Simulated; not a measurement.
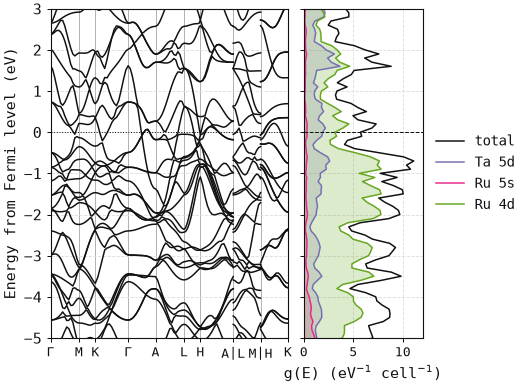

Band structure and density of states. Energies are counted from the Fermi level. The partial curves are projected on Löwdin-orthogonalised atomic shells.

The input:

```
crystal:
  lattice:
    - [4.8949878353, 0.0, 0.0]
    - [-2.4474939176, 4.2391838166, 0.0]
    - [0.0, 0.0, 4.4030817327]
  atoms:
    - { symbol: Ta, position: [0.3333333333, 0.6666666667, 0.0] }
    - { symbol: Ta, position: [0.6666666667, 0.3333333333, 0.0] }
    - { symbol: Ru, position: [0.0, 0.0, 0.0] }
    - { symbol: Ru, position: [0.675688648, 0.675688648, 0.5] }
    - { symbol: Ru, position: [0.324311352, 0.0, 0.5] }
    - { symbol: Ru, position: [0.0, 0.324311352, 0.5] }
basis:
  ecutwfc: 420
kpoints:
  mp_grid: { grid: [12, 12, 8] }
  band_path:
    path:
      - [[0.0, 0.0, 0.0], [0.5, 0.0, 0.0], [0.33333333, 0.33333333, 0.0], [0.0, 0.0, 0.0], [0.0, 0.0, 0.5], [0.5, 0.0, 0.5], [0.33333333, 0.33333333, 0.5], [0.0, 0.0, 0.5]]
      - [[0.5, 0.0, 0.5], [0.5, 0.0, 0.0]]
      - [[0.33333333, 0.33333333, 0.5], [0.33333333, 0.33333333, 0.0]]
    npoints: 14
hamiltonian:
  xc: pbe
scf:
  occupations: { method: gaussian, width: 0.1 }
  n_extra_bands: 15
output:
  forces: true
  stress: true
  eigenvalues: true
  populations: true
  dos: { projected: true, de: 0.02, nscf_kmesh: { grid: [15, 15, 10] } }
  bader: true
  write_density: true
  write_potential: true
  elf: true
  volumetric_format: npy
```

Launched with:
```bash
dft run input.yaml --threads 1 --pin off --max-ram 2560MiB --backend cpu --events-out ev --progress --plain --runs-dir out
```

### Is there a gap at the Fermi level?

A metal: bands cross the Fermi level along this path.

### What is the density of states at the Fermi level?

The density of states at the Fermi level is about 6 per eV and cell (mean within 0.25 eV), or 1 per atom.

### What carries the states at the Fermi level?

By projected weight, the states within 0.3 eV of the Fermi level are Ru 4d (60 %) and Ta 5d (30 %).

### Which levels at A lie nearest to the Fermi level?

At A the nearest levels lie 0.18 eV below and 0.27 eV above the Fermi level.

The structure is an invented one, so it need not be a known or stable phase. Spin-orbit coupling is left out, which matters for Ta.

Time and hardware: the PBE single point behind this (6 atoms in its input) took 6.4 min of wall time on one thread of Intel Xeon at 2.5 GHz (Skylake/Cascade Lake), with a peak memory of 0.82 GiB. The host was shared, and the program was a development build.
